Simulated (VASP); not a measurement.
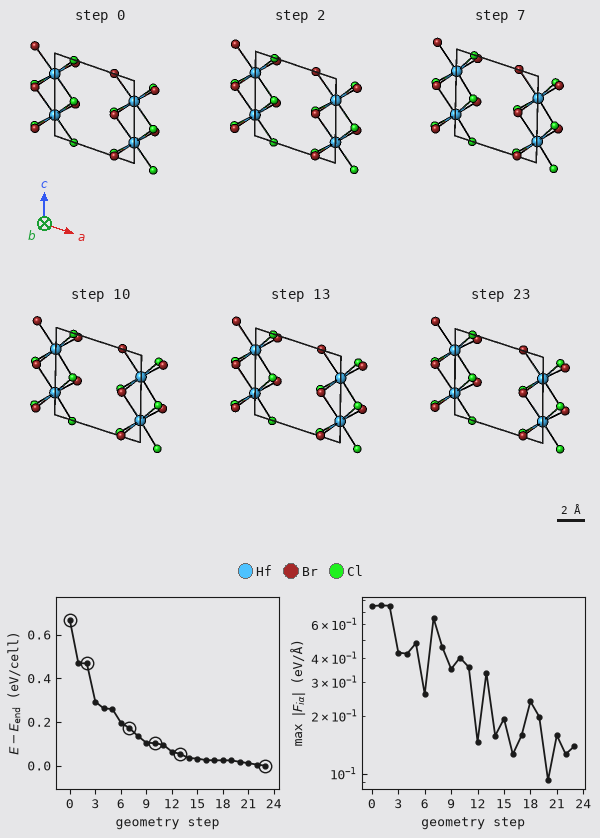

Frames of a relaxation of a crystal of HfBr2Cl2 (a generated structure, set up in Pc), marked on the history of the run. The picture is a ball-and-stick view of the cell of the calculation, seen along the b axis.

The run lets cell and atoms move.

Method: VASP 6.6.1, Kohn-Sham DFT of a periodic cell, PBE, VASP PAW PBE potentials, recommended.

Input
```
SYSTEM = HfBr2Cl2
PREC = Normal ; ENCUT = 520
EDIFF = 1E-4 ; ISMEAR = 0
SIGMA = 0.15 ; LREAL = Auto
LASPH = .True. ; NELM = 60
ALGO = Fast ; ISIF = 3
LWAVE = .False. ; LCHARG = .False.
GGA = PE ; IBRION = 2
NSW = 24 ; EDIFFG = -0.08
```

Command:
```bash
cat potpaw_PBE.64/Hf_pv/POTCAR potpaw_PBE.64/Br/POTCAR potpaw_PBE.64/Cl/POTCAR > POTCAR
mpirun -np 1 vasp_std > vasp.out
```

**Describe the path.**

The relaxation stopped without meeting its thresholds, so the last structure isn't shown to be converged. Over 23 geometry steps the energy falls by 0.667 eV per cell of the calculation. The largest force component goes from 0.75 to 0.14 eV/Å. The pressure goes from 2.35 to −0.06 GPa. The largest moves relative to the cell, 0.34 Å, are those of Cl atoms. Largest moves by element: Cl 0.34 Å, Br 0.23 Å, Hf 0.03 Å. The volume changes by +24.5 %, with a 6.370 → 7.003 Å (+9.9 %), b 7.410 → 7.993 Å (+7.9 %), c 6.250 → 6.507 Å (+4.1 %), β 109.2° → 107.7°. Among the contacts that change: Br–Hf 2.715 → 2.809 Å, Cl–Hf 2.565 → 2.515 Å, Br–Hf 2.417 → 2.464 Å, Br–Hf 2.617 → 2.651 Å. Among the angles between lasting bonds that change: Hf–Cl–Hf 96.0° → 103.8°, Br–Hf–Br 173.3° → 168.2°, Br–Hf–Cl 84.7° → 79.9°. The space group stays Pc (No. 7). The volume changes by over a tenth within one run on a fixed set of plane waves, so the end point should be relaxed again from the new cell. It ran on 1 thread of Intel(R) Xeon(R) 6975P-C (Granite Rapids) (shared host). From step 0 to 2: Cl atoms move most (0.04 Å), volume +5.8 %, energy −0.198 eV per cell of the calculation. From step 2 to 7: Cl atoms move most (0.16 Å), volume +5.5 %, energy −0.297 eV per cell of the calculation. From step 7 to 10: Br and Cl atoms move most (0.09 Å), volume +7.5 %, energy −68.9 meV per cell of the calculation. From step 10 to 13: Br atoms move most (0.04 Å), volume −1.2 %, energy −50.0 meV per cell of the calculation. From step 13 to 23: Br atoms move most (0.11 Å), volume +5.1 %, energy −53.2 meV per cell of the calculation.

```
step  E − E(0), meV/atom  largest force component, eV/Å  pressure, GPa  volume, Å³/atom
   0                0.00                         0.7483           2.35           27.860
   1              -19.79                         0.7530          -0.79           29.536
   2              -19.84                         0.7516          -0.78           29.471
   3              -37.43                         0.4279          -0.35           30.010
   4              -40.51                         0.4222           0.04           30.275
   5              -40.73                         0.4787           0.19           30.360
   6              -46.95                         0.2597           0.31           30.660
   7              -49.52                         0.6464           0.54           31.092
   8              -53.09                         0.4561           0.35           31.529
   9              -56.22                         0.3514           0.07           32.152
  10              -56.40                         0.4025          -0.26           33.418
  11              -57.17                         0.3595           0.04           32.688
  12              -60.28                         0.1466           0.11           32.845
  13              -61.40                         0.3363           0.28           33.014
  14              -63.23                         0.1577          -0.05           33.303
  15              -63.47                         0.1935          -0.18           33.461
  16              -64.17                         0.1262           0.02           33.427
  17              -64.28                         0.1584           0.15           33.413
  18              -64.25                         0.2382           0.36           33.385
  19              -64.31                         0.1983           0.25           33.401
  20              -64.96                         0.0925           0.24           33.571
  21              -65.59                         0.1586           0.07           34.024
  22              -66.21                         0.1265           0.02           34.263
  23              -66.72                         0.1391          -0.06           34.695
```

The PBE cell relaxation behind this (10 atoms in its input) lasted 11 min of wall time on one MPI rank of Intel Xeon 6975P-C (Granite Rapids). The machine was shared with other jobs.
